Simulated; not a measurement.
For Es in [Rn] 5f11 7s2, the spin moment of the 5f shell is fixed at a series of values. Method: scalar-relativistic Kohn-Sham, PBE, spin-polarised, spherical densities, point nucleus; computed with the in-house radial solver. Wanted, and plotted below: the energy and the exchange splitting.

The energy falls with the moment, to −1.27 eV at M = 3 μB, the largest moment run, in line with Hund's first rule (at fractional spins the functional's fractional-spin error adds to the fall). A fit E = −I M²/4 gives an exchange integral I of about 0.56 eV, and the exchange splitting grows nearly in proportion to M, to 1.69 eV (0.56 eV per μB).

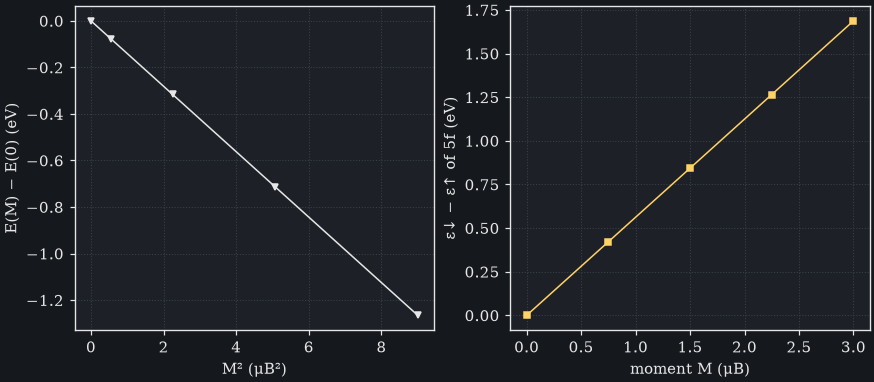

Run times: 5 timed runs behind this took 0.47 to 0.58 s of wall time each (median 0.55 s), on one thread (processor not recorded).
